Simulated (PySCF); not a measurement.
**C5H5B: electronic excitations at several levels of theory**

Aim: compute the electronic excitations of C5H5B (`BC#CC#CC`) at several levels, and see how far they spread and what each costs.

Computed with PySCF 2.14.0, with density-fitted response routines of our own, on a single molecule in the gas phase. Atoms count from 0, in the outputs and in this text.

## 1. The starting structure

11 atoms, charge 0, multiplicity 1; geometry from: GFN2-xTB. The atoms were then displaced at random by about 0.01 Å, so the start is not that level's minimum.

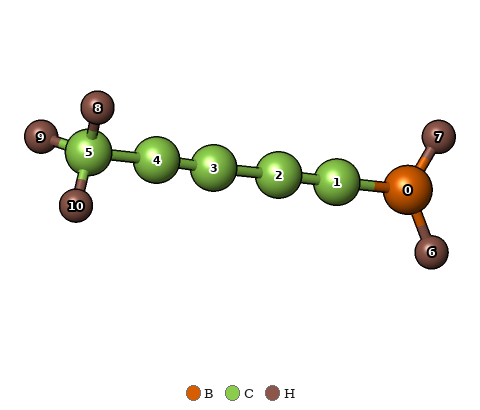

As it starts; boron orange, carbon green, hydrogen brown, atoms numbered; sticks join atoms by distance.

## 2. Geometry optimisation at PBE0-D3(BJ)/def2-SVP

Job settings and geometry (Å):

```
{"job": {"xc": "PBE0", "basis": "def2-SVP", "d3": "d3bj", "grid": 1, "shake": 0.01, "kind": "geom"}, "charge": 0, "multiplicity": 1}
B     -2.750850     0.562360     2.488290
C     -1.659300     0.347370     1.532740
C     -0.750840     0.153890     0.752240
C      0.327360    -0.058690    -0.098150
C      1.209930    -0.263640    -0.867420
C      2.300990    -0.482800    -1.768700
H     -2.920880     1.654700     2.936780
H     -3.465480    -0.292190     2.769530
H      2.819920    -1.406470    -1.485710
H      1.922020    -0.577360    -2.774830
H      3.005230     0.337010    -1.715510
```

Launch:

```console
> OMP_NUM_THREADS=1 python probes_run.py task.json out
```

One launch serves the whole session: the jobs run in the order shown.

Log:

```text
step   0  E = -217.82187664  max force = 0.070350
step   1  E = -217.82760680  max force = 0.017894
step   2  E = -217.82841028  max force = 0.005615
step   3  E = -217.82877363  max force = 0.004197
step   4  E = -217.82881651  max force = 0.001462
step   5  E = -217.82883161  max force = 0.000694
step   6  E = -217.82883774  max force = 0.000563
step   7  E = -217.82883968  max force = 0.000173
optimisation converged
```

Wall time 18 s (1 thread of Intel Xeon 6975P-C, shared host); peak memory 0.44 GiB.

Step by step:

| step | energy from step 0 (eV) | largest force component (eV/Å) |
| --- | --- | --- |
| 0 | 0.0000 | 3.6175 |
| 1 | -0.1559 | 0.9201 |
| 2 | -0.1778 | 0.2887 |
| 3 | -0.1877 | 0.2158 |
| 4 | -0.1888 | 0.0752 |
| 5 | -0.1893 | 0.0357 |
| 6 | -0.1894 | 0.0290 |
| 7 | -0.1895 | 0.0089 |

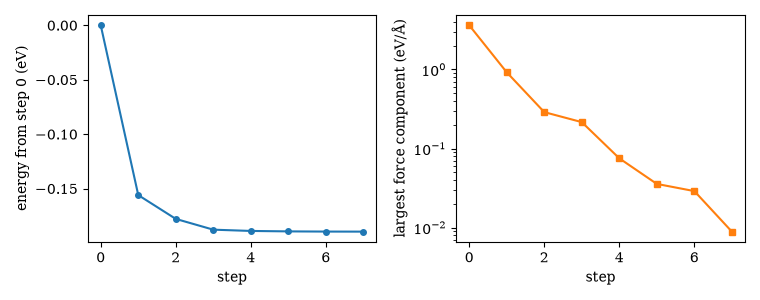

Energy and force, step by step.

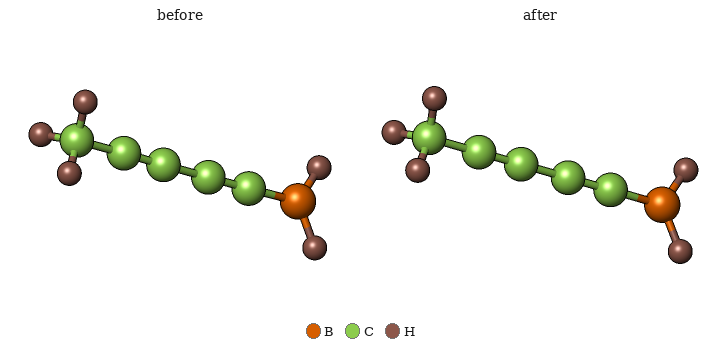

Before and after, at one scale.

Distances of close pairs at the start and the end, largest changes first:

```
  bond  before (Å)  after (Å)  change (Å)
 B0–H7       1.149      1.208      +0.059
 C3–C4       1.189      1.221      +0.033
 B0–C1       1.467      1.498      +0.031
 C2–C3       1.390      1.362      -0.028
 C5–H9       1.079      1.102      +0.023
 C1–C2       1.213      1.233      +0.019
C5–H10       1.082      1.101      +0.019
 B0–H6       1.193      1.208      +0.015
```

The end geometry stands in the next job.

```
                         at the end point                 value
  point group (found at 0.08 Å tolerance)                    C1
rotational constants (GHz, main isotopes)  93.521, 1.156, 1.150
                        dipole moment (D)                  3.18
```

## 3. Excited states and response: LDA/def2-SVPD

Job settings and geometry (Å):

```
{"job": {"kind": "uv", "xc": "LDA", "basis": "def2-SVPD", "ip": true}, "charge": 0, "multiplicity": 1}
B     -2.703607     0.681006     2.515487
C     -1.646788     0.419653     1.487153
C     -0.775872     0.205552     0.641573
C      0.186259    -0.030919    -0.293016
C      1.048924    -0.242200    -1.131168
C      2.067862    -0.495398    -2.126238
H     -2.805410     1.776723     3.014061
H     -3.456569    -0.203293     2.848791
H      2.596396    -1.438863    -1.916405
H      1.614458    -0.582634    -3.126707
H      2.810521     0.317286    -2.158945
```

With the program's defaults for keys left out, this is: TDDFT LDA/def2-SVPD, vertical, gas phase, core orbitals frozen in the response.

Log:

```text
coarse grid: 9616 points
cycle   1  E = -215.8944257311  dE =  4.679e-01  |g| = 4.599e-01  |ddm| = 3.926e+01
cycle   2  E = -215.7729542922  dE =  1.215e-01  |g| = 7.586e-01  |ddm| = 8.857e+00
cycle   3  E = -215.8643370690  dE = -9.138e-02  |g| = 5.262e-01  |ddm| = 3.203e+00
cycle   4  E = -215.9568352360  dE = -9.250e-02  |g| = 5.478e-02  |ddm| = 1.196e+00
cycle   5  E = -215.9576644634  dE = -8.292e-04  |g| = 2.928e-02  |ddm| = 4.667e-01
cycle   6  E = -215.9578995352  dE = -2.351e-04  |g| = 1.642e-02  |ddm| = 1.474e-01
cycle   7  E = -215.9579624850  dE = -6.295e-05  |g| = 5.345e-03  |ddm| = 3.566e-02
cycle   8  E = -215.9579707526  dE = -8.268e-06  |g| = 1.110e-03  |ddm| = 1.603e-02
final grid: 94112 points
cycle   9  E = -216.0256169377  dE = -2.763e-05  |g| = 3.961e-03  |ddm| = 2.959e-01
cycle  10  E = -216.0255923056  dE =  2.463e-05  |g| = 9.967e-03  |ddm| = 3.645e-02
cycle  11  E = -216.0256182463  dE = -2.594e-05  |g| = 3.267e-03  |ddm| = 2.075e-02
cycle  12  E = -216.0256210425  dE = -2.796e-06  |g| = 7.128e-04  |ddm| = 5.458e-03
cycle  13  E = -216.0256211567  dE = -1.142e-07  |g| = 4.025e-04  |ddm| = 1.834e-03
cycle  14  E = -216.0256212047  dE = -4.798e-08  |g| = 5.538e-05  |ddm| = 8.727e-04
cycle  15  E = -216.0256212055  dE = -8.419e-10  |g| = 2.347e-05  |ddm| = 4.304e-04
converged SCF energy = -216.0256212055

Static polarisability (au): isotropic 98.809, principal 48.858 53.265 194.305

Singlet excitations
state   eV       nm        f      main configurations
  1   2.5655    483.3   0.00002   H->L 1.00
  2   3.8794    319.6   0.12019   H-1->L 0.77, H->L+1 0.22
  3   4.6784    265.0   0.00002   H-2->L 0.98
  4   5.1262    241.9   0.00008   H-1->L+1 0.94
  5   5.5287    224.3   0.00025   H->L+2 0.86, H-4->L 0.09
  6   5.6240    220.5   0.50984   H-3->L 0.42, H->L+1 0.29, H-1->L+2 0.21
  7   5.6278    220.3   0.00001   H-4->L 0.91
  8   5.9179    209.5   0.00061   H->L+3 1.00
  9   6.0511    204.9   0.77969   H-3->L 0.46, H->L+1 0.27, H-1->L 0.10
 10   6.0628    204.5   0.00620   H-5->L 0.99

Triplet excitations (Tamm-Dancoff, eV): 2.3913 2.8441 3.8993 4.4145
Vertical ionisation energy (delta-SCF) = 8.9191 eV
Vertical electron affinity (delta-SCF) = 1.0546 eV
```

Run time: 28 s. Hardware: 1 thread of Intel Xeon 6975P-C, shared host; peak memory 0.45 GiB.

Frontier orbitals and where they lie:

```
orbital     eV                      atoms
 HOMO−3  -8.95  C2 32 %, C3 26 %, C1 19 %
 HOMO−2  -8.21  B0 24 %, C3 19 %, C4 12 %
 HOMO−1  -6.82  C1 25 %, C4 22 %, C3 20 %
   HOMO  -6.14  C1 22 %, C4 21 %, C2 20 %
   LUMO  -3.64  B0 34 %, C2 17 %, C1 16 %
 LUMO+1  -1.78  C1 24 %, C4 21 %, C3 17 %
 LUMO+2  -0.71  B0 21 %, C3 18 %, C4 17 %
```

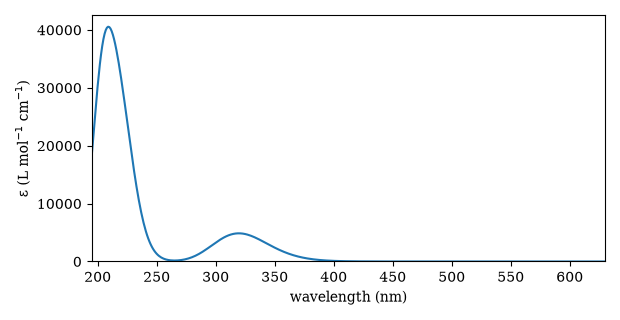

Absorption spectrum: each of the 10 states is a Gaussian band of 0.4 eV half-width at 1/e. Beyond the last state computed it falls off for lack of states.

Ground-state properties from the same run:

```
           property  computed
  dipole moment (D)      3.56
polarisability (Å³)     14.64
 HOMO–LUMO gap (eV)      2.50
      −ε(HOMO) (eV)      6.14
```

## 4. TDDFT and polarisability: PBE/def2-SVPD

Same as in step 3 but for these lines:

```diff
@@ -1,2 +1,2 @@
-{"job": {"kind": "uv", "xc": "LDA", "basis": "def2-SVPD", "ip": true}, "charge": 0, "multiplicity": 1}
+{"job": {"kind": "uv", "xc": "PBE", "basis": "def2-SVPD", "ip": true}, "charge": 0, "multiplicity": 1}
 B     -2.703607     0.681006     2.515487
```

Level: TDDFT PBE/def2-SVPD, vertical, gas phase, core orbitals frozen in the response.

Log:

```text
coarse grid: 9616 points
cycle   1  E = -217.7013566051  dE =  4.913e-01  |g| = 4.451e-01  |ddm| = 3.233e+01
cycle   2  E = -217.5861619371  dE =  1.152e-01  |g| = 7.363e-01  |ddm| = 8.299e+00
cycle   3  E = -217.6739666389  dE = -8.780e-02  |g| = 5.095e-01  |ddm| = 2.980e+00
cycle   4  E = -217.7605875295  dE = -8.662e-02  |g| = 5.111e-02  |ddm| = 1.163e+00
cycle   5  E = -217.7612950482  dE = -7.075e-04  |g| = 2.850e-02  |ddm| = 3.595e-01
cycle   6  E = -217.7614543719  dE = -1.593e-04  |g| = 2.010e-02  |ddm| = 1.350e-01
cycle   7  E = -217.7615597944  dE = -1.054e-04  |g| = 4.156e-03  |ddm| = 3.954e-02
cycle   8  E = -217.7615648614  dE = -5.067e-06  |g| = 9.777e-04  |ddm| = 1.466e-02
final grid: 94112 points
cycle   9  E = -217.8112532926  dE = -2.211e-05  |g| = 8.784e-03  |ddm| = 3.013e-01
cycle  10  E = -217.8111897467  dE =  6.355e-05  |g| = 1.644e-02  |ddm| = 1.593e-01
cycle  11  E = -217.8112465383  dE = -5.679e-05  |g| = 9.739e-03  |ddm| = 5.377e-02
cycle  12  E = -217.8112767711  dE = -3.023e-05  |g| = 7.068e-04  |ddm| = 2.359e-02
cycle  13  E = -217.8112768650  dE = -9.385e-08  |g| = 4.099e-04  |ddm| = 6.041e-03
cycle  14  E = -217.8112769070  dE = -4.208e-08  |g| = 8.969e-05  |ddm| = 1.122e-03
cycle  15  E = -217.8112769096  dE = -2.511e-09  |g| = 2.926e-05  |ddm| = 3.215e-04
cycle  16  E = -217.8112769098  dE = -2.342e-10  |g| = 6.750e-06  |ddm| = 1.699e-04
converged SCF energy = -217.8112769098

Static polarisability (au): isotropic 97.261, principal 48.062 52.398 191.322

Singlet excitations
state   eV       nm        f      main configurations
  1   2.6479    468.2   0.00003   H->L 1.00
  2   3.8880    318.9   0.11693   H-1->L 0.76, H->L+1 0.23
  3   4.8038    258.1   0.00002   H-2->L 0.98
  4   5.1146    242.4   0.00011   H-1->L+1 0.96
  5   5.5815    222.1   0.00023   H->L+2 0.95
  6   5.6492    219.5   0.51231   H-3->L 0.40, H->L+1 0.29, H-1->L+2 0.23
  7   5.7248    216.6   0.00000   H-4->L 0.97
  8   5.8044    213.6   0.00004   H->L+3 1.00
  9   6.0539    204.8   0.69507   H-3->L 0.48, H->L+1 0.24, H-1->L 0.10
 10   6.2382    198.7   0.00609   H-5->L 1.00

Triplet excitations (Tamm-Dancoff, eV): 2.4199 2.7610 3.7541 4.4606
Vertical ionisation energy (delta-SCF) = 8.7445 eV
Vertical electron affinity (delta-SCF) = 0.9016 eV
```

Run time: 41 s. Hardware: 1 thread of Intel Xeon 6975P-C, shared host; peak memory 0.63 GiB.

This run: HOMO -5.99 eV, LUMO -3.39 eV; lowest singlet 2.65 eV.

## 5. TDDFT and polarisability: B3LYP/def2-SVPD

Same as in step 4 but for these lines:

```diff
@@ -1,2 +1,2 @@
-{"job": {"kind": "uv", "xc": "PBE", "basis": "def2-SVPD", "ip": true}, "charge": 0, "multiplicity": 1}
+{"job": {"kind": "uv", "xc": "B3LYP", "basis": "def2-SVPD", "ip": true}, "charge": 0, "multiplicity": 1}
 B     -2.703607     0.681006     2.515487
```

Method: TDDFT B3LYP/def2-SVPD, vertical, gas phase, core orbitals frozen in the response.

Log:

```text
coarse grid: 9616 points
cycle   1  E = -218.0381820578  dE =  5.952e-01  |g| = 3.415e-01  |ddm| = 3.490e+01
cycle   2  E = -218.0025139584  dE =  3.567e-02  |g| = 4.805e-01  |ddm| = 6.511e+00
cycle   3  E = -218.0570084098  dE = -5.449e-02  |g| = 2.231e-01  |ddm| = 1.829e+00
cycle   4  E = -218.0722693789  dE = -1.526e-02  |g| = 3.128e-02  |ddm| = 7.285e-01
cycle   5  E = -218.0725946905  dE = -3.253e-04  |g| = 7.939e-03  |ddm| = 1.276e-01
cycle   6  E = -218.0726127609  dE = -1.807e-05  |g| = 3.964e-03  |ddm| = 7.413e-02
cycle   7  E = -218.0726161550  dE = -3.394e-06  |g| = 1.551e-03  |ddm| = 1.234e-02
final grid: 94112 points
cycle   8  E = -218.1205721408  dE = -1.866e-05  |g| = 5.287e-03  |ddm| = 3.857e-01
cycle   9  E = -218.1205446478  dE =  2.749e-05  |g| = 1.131e-02  |ddm| = 6.168e-02
cycle  10  E = -218.1205794169  dE = -3.477e-05  |g| = 2.013e-03  |ddm| = 3.311e-02
cycle  11  E = -218.1205804347  dE = -1.018e-06  |g| = 1.983e-04  |ddm| = 7.575e-03
cycle  12  E = -218.1205804383  dE = -3.535e-09  |g| = 1.612e-04  |ddm| = 1.150e-03
cycle  13  E = -218.1205804455  dE = -7.287e-09  |g| = 5.609e-05  |ddm| = 4.109e-04
cycle  14  E = -218.1205804464  dE = -8.872e-10  |g| = 8.542e-06  |ddm| = 2.332e-04
converged SCF energy = -218.1205804464

Static polarisability (au): isotropic 93.232, principal 47.719 51.845 180.134

Singlet excitations
state   eV       nm        f      main configurations
  1   2.8613    433.3   0.00002   H->L 0.99
  2   4.0339    307.4   0.10230   H-1->L 0.73, H->L+1 0.25
  3   5.0860    243.8   0.00006   H-1->L+1 0.92
  4   5.3045    233.7   0.00012   H-2->L 0.86
  5   6.0089    206.3   0.00011   H->L+3 0.91
  6   6.0549    204.8   1.15544   H->L+1 0.47, H-1->L+3 0.26, H-1->L 0.19
  7   6.1894    200.3   0.00086   H->L+2 0.97
  8   6.2142    199.5   0.00001   H-4->L 0.97
  9   6.3413    195.5   0.05829   H-3->L 0.80, H-2->L+1 0.11
 10   6.7382    184.0   0.00011   H-1->L+2 0.98

Triplet excitations (Tamm-Dancoff, eV): 2.6410 2.9264 3.8361 4.7208
Vertical ionisation energy (delta-SCF) = 8.9154 eV
Vertical electron affinity (delta-SCF) = 0.8324 eV
```

It took 35 s on 1 thread of Intel Xeon 6975P-C, shared host; peak memory 0.76 GiB.

In short: HOMO -6.84 eV, LUMO -2.72 eV; lowest singlet 2.86 eV.

## 6. TDDFT and polarisability: PBE0/def2-SVPD

Same as in step 5 but for these lines:

```diff
@@ -1,2 +1,2 @@
-{"job": {"kind": "uv", "xc": "B3LYP", "basis": "def2-SVPD", "ip": true}, "charge": 0, "multiplicity": 1}
+{"job": {"kind": "uv", "xc": "PBE0", "basis": "def2-SVPD", "ip": true}, "charge": 0, "multiplicity": 1}
 B     -2.703607     0.681006     2.515487
```

With the program's defaults for keys left out, this is: TDDFT PBE0/def2-SVPD, vertical, gas phase, core orbitals frozen in the response.

Log:

```text
coarse grid: 9616 points
cycle   1  E = -217.7640220953  dE =  6.285e-01  |g| = 3.071e-01  |ddm| = 2.359e+01
cycle   2  E = -217.7372577490  dE =  2.676e-02  |g| = 4.277e-01  |ddm| = 3.997e+00
cycle   3  E = -217.7825733477  dE = -4.532e-02  |g| = 1.754e-01  |ddm| = 1.381e+00
cycle   4  E = -217.7918243726  dE = -9.251e-03  |g| = 2.740e-02  |ddm| = 5.713e-01
cycle   5  E = -217.7920748470  dE = -2.505e-04  |g| = 5.515e-03  |ddm| = 1.329e-01
cycle   6  E = -217.7920862244  dE = -1.138e-05  |g| = 1.360e-03  |ddm| = 4.433e-02
cycle   7  E = -217.7920866625  dE = -4.382e-07  |g| = 6.223e-04  |ddm| = 9.347e-03
final grid: 94112 points
cycle   8  E = -217.8283922452  dE = -1.887e-05  |g| = 4.747e-03  |ddm| = 1.820e-01
cycle   9  E = -217.8283903476  dE =  1.898e-06  |g| = 5.443e-03  |ddm| = 9.338e-02
cycle  10  E = -217.8283975705  dE = -7.223e-06  |g| = 2.334e-03  |ddm| = 2.937e-02
cycle  11  E = -217.8283990804  dE = -1.510e-06  |g| = 1.921e-04  |ddm| = 6.520e-03
cycle  12  E = -217.8283990893  dE = -8.915e-09  |g| = 7.024e-05  |ddm| = 1.941e-03
cycle  13  E = -217.8283990898  dE = -5.240e-10  |g| = 6.055e-05  |ddm| = 2.818e-04
cycle  14  E = -217.8283990909  dE = -1.108e-09  |g| = 1.325e-05  |ddm| = 2.412e-04
cycle  15  E = -217.8283990910  dE = -5.269e-11  |g| = 3.502e-06  |ddm| = 4.883e-05
converged SCF energy = -217.8283990910

Static polarisability (au): isotropic 92.138, principal 47.155 51.118 178.140

Singlet excitations
state   eV       nm        f      main configurations
  1   2.9037    427.0   0.00002   H->L 0.99
  2   4.1022    302.2   0.10563   H-1->L 0.74, H->L+1 0.25
  3   5.1355    241.4   0.00005   H-1->L+1 0.90
  4   5.3751    230.7   0.00014   H-2->L 0.82, H-1->L+1 0.09
  5   6.1773    200.7   0.00016   H->L+3 0.86
  6   6.1810    200.6   1.28955   H->L+1 0.51, H-1->L+3 0.25, H-1->L 0.21
  7   6.2999    196.8   0.00001   H-4->L 0.92
  8   6.4779    191.4   0.00613   H-3->L 0.82, H-2->L+1 0.11
  9   6.5003    190.7   0.00045   H->L+2 0.95
 10   6.8616    180.7   0.00973   H-5->L 0.98

Triplet excitations (Tamm-Dancoff, eV): 2.6412 2.8851 3.7992 4.7039
Vertical ionisation energy (delta-SCF) = 8.9267 eV
Vertical electron affinity (delta-SCF) = 0.8912 eV
```

It took 33 s on 1 thread of Intel Xeon 6975P-C, shared host; peak memory 0.76 GiB.

Key values: HOMO -7.05 eV, LUMO -2.56 eV; lowest singlet 2.90 eV.

## 7. Ultraviolet spectrum: BHandHLYP/def2-SVPD

Same as in step 6 but for these lines:

```diff
@@ -1,2 +1,2 @@
-{"job": {"kind": "uv", "xc": "PBE0", "basis": "def2-SVPD", "ip": true}, "charge": 0, "multiplicity": 1}
+{"job": {"kind": "uv", "xc": "BHandHLYP", "basis": "def2-SVPD", "ip": true}, "charge": 0, "multiplicity": 1}
 B     -2.703607     0.681006     2.515487
```

Level: TDDFT BHandHLYP/def2-SVPD, vertical, gas phase, core orbitals frozen in the response.

Log:

```text
coarse grid: 9616 points
cycle   1  E = -217.9063972151  dE =  7.909e-01  |g| = 2.908e-01  |ddm| = 2.488e+01
cycle   2  E = -217.9149454336  dE = -8.548e-03  |g| = 2.792e-01  |ddm| = 2.967e+00
cycle   3  E = -217.9338087189  dE = -1.886e-02  |g| = 1.062e-01  |ddm| = 9.460e-01
cycle   4  E = -217.9371579109  dE = -3.349e-03  |g| = 2.218e-02  |ddm| = 3.899e-01
cycle   5  E = -217.9373206406  dE = -1.627e-04  |g| = 4.050e-03  |ddm| = 2.110e-01
cycle   6  E = -217.9373258007  dE = -5.160e-06  |g| = 3.372e-03  |ddm| = 3.687e-02
cycle   7  E = -217.9373293245  dE = -3.524e-06  |g| = 8.873e-04  |ddm| = 1.089e-02
final grid: 94112 points
cycle   8  E = -217.9695376622  dE = -1.217e-05  |g| = 2.110e-03  |ddm| = 2.339e-01
cycle   9  E = -217.9695375407  dE =  1.215e-07  |g| = 2.383e-03  |ddm| = 1.788e-02
cycle  10  E = -217.9695389429  dE = -1.402e-06  |g| = 6.159e-04  |ddm| = 5.826e-03
cycle  11  E = -217.9695390600  dE = -1.171e-07  |g| = 1.396e-04  |ddm| = 3.027e-03
cycle  12  E = -217.9695390820  dE = -2.202e-08  |g| = 7.294e-05  |ddm| = 6.673e-04
cycle  13  E = -217.9695390867  dE = -4.653e-09  |g| = 5.063e-05  |ddm| = 4.395e-04
cycle  14  E = -217.9695390888  dE = -2.122e-09  |g| = 2.047e-05  |ddm| = 3.087e-04
cycle  15  E = -217.9695390890  dE = -2.162e-10  |g| = 2.993e-06  |ddm| = 1.288e-04
converged SCF energy = -217.9695390890

Static polarisability (au): isotropic 88.238, principal 46.831 50.630 167.254

Singlet excitations
state   eV       nm        f      main configurations
  1   3.0561    405.7   0.00002   H->L 0.95
  2   4.1932    295.7   0.07721   H-1->L 0.67, H->L+1 0.28
  3   5.0575    245.1   0.00006   H-1->L+1 0.96
  4   5.6662    218.8   0.00013   H-2->L 0.68, H->L+4 0.25
  5   6.4501    192.2   1.18578   H->L+1 0.41, H-1->L 0.23, H-1->L+4 0.20
  6   6.6713    185.8   0.00003   H-4->L 0.85
  7   6.7077    184.8   0.00057   H->L+2 0.88
  8   6.8722    180.4   0.37379   H-3->L 0.61, H-2->L+1 0.13
  9   6.8869    180.0   0.00004   H->L+4 0.67, H-2->L 0.24
 10   7.1968    172.3   0.00017   H-1->L+2 0.89

Triplet excitations (Tamm-Dancoff, eV): 2.8501 3.0359 3.8620 4.7696
Vertical ionisation energy (delta-SCF) = 8.8997 eV
Vertical electron affinity (delta-SCF) = 0.6564 eV
```

Wall time 37 s (1 thread of Intel Xeon 6975P-C, shared host); peak memory 0.76 GiB.

Key values: HOMO -7.97 eV, LUMO -1.55 eV; lowest singlet 3.06 eV.

## 8. TDDFT and polarisability: CAM-B3LYP/def2-SVPD

Same as in step 7 but for these lines:

```diff
@@ -1,2 +1,2 @@
-{"job": {"kind": "uv", "xc": "BHandHLYP", "basis": "def2-SVPD", "ip": true}, "charge": 0, "multiplicity": 1}
+{"job": {"kind": "uv", "xc": "CAM-B3LYP", "basis": "def2-SVPD", "ip": true}, "charge": 0, "multiplicity": 1}
 B     -2.703607     0.681006     2.515487
```

Method: TDDFT CAM-B3LYP/def2-SVPD, vertical, gas phase, core orbitals frozen in the response.

Log:

```text
coarse grid: 9616 points
cycle   1  E = -217.8923305732  dE =  7.478e-01  |g| = 2.860e-01  |ddm| = 3.222e+01
cycle   2  E = -217.8955463977  dE = -3.216e-03  |g| = 3.004e-01  |ddm| = 3.316e+00
cycle   3  E = -217.9175594362  dE = -2.201e-02  |g| = 9.332e-02  |ddm| = 1.126e+00
cycle   4  E = -217.9200205756  dE = -2.461e-03  |g| = 2.369e-02  |ddm| = 3.570e-01
cycle   5  E = -217.9202051807  dE = -1.846e-04  |g| = 3.264e-03  |ddm| = 2.824e-01
cycle   6  E = -217.9202093958  dE = -4.215e-06  |g| = 2.507e-03  |ddm| = 3.486e-02
final grid: 94112 points
cycle   7  E = -217.9694129268  dE = -1.846e-05  |g| = 4.820e-03  |ddm| = 3.382e-01
cycle   8  E = -217.9694025187  dE =  1.041e-05  |g| = 8.152e-03  |ddm| = 4.752e-02
cycle   9  E = -217.9694190656  dE = -1.655e-05  |g| = 6.465e-04  |ddm| = 2.740e-02
cycle  10  E = -217.9694191846  dE = -1.190e-07  |g| = 1.265e-04  |ddm| = 4.248e-03
cycle  11  E = -217.9694192017  dE = -1.703e-08  |g| = 6.261e-05  |ddm| = 7.465e-04
cycle  12  E = -217.9694192056  dE = -3.949e-09  |g| = 3.319e-05  |ddm| = 5.366e-04
cycle  13  E = -217.9694192070  dE = -1.397e-09  |g| = 2.623e-05  |ddm| = 3.241e-04
cycle  14  E = -217.9694192073  dE = -2.900e-10  |g| = 4.056e-06  |ddm| = 1.152e-04
converged SCF energy = -217.9694192073

Static polarisability (au): isotropic 89.846, principal 47.450 51.410 170.677

Singlet excitations
state   eV       nm        f      main configurations
  1   2.9966    413.7   0.00002   H->L 0.96
  2   4.1722    297.2   0.09008   H-1->L 0.69, H->L+1 0.27
  3   5.1276    241.8   0.00006   H-1->L+1 0.94
  4   5.5336    224.1   0.00014   H-2->L 0.70, H->L+4 0.22
  5   6.3630    194.9   1.19899   H->L+1 0.44, H-1->L 0.21, H-1->L+4 0.20
  6   6.4862    191.2   0.00006   H-4->L 0.82
  7   6.5954    188.0   0.00074   H->L+2 0.85, H->L+5 0.09
  8   6.7832    182.8   0.00002   H->L+4 0.65, H-2->L 0.22
  9   6.8069    182.1   0.36930   H-3->L 0.63, H-2->L+1 0.12, H->L+1 0.08
 10   7.0774    175.2   0.01103   H-5->L 0.94

Triplet excitations (Tamm-Dancoff, eV): 2.7733 3.0158 3.9001 4.7875
Vertical ionisation energy (delta-SCF) = 9.0276 eV
Vertical electron affinity (delta-SCF) = 0.8179 eV
```

It took 40 s on 1 thread of Intel Xeon 6975P-C, shared host; peak memory 0.82 GiB.

Key values: HOMO -8.26 eV, LUMO -1.50 eV; lowest singlet 3.00 eV.

[end of part 1 of 2]
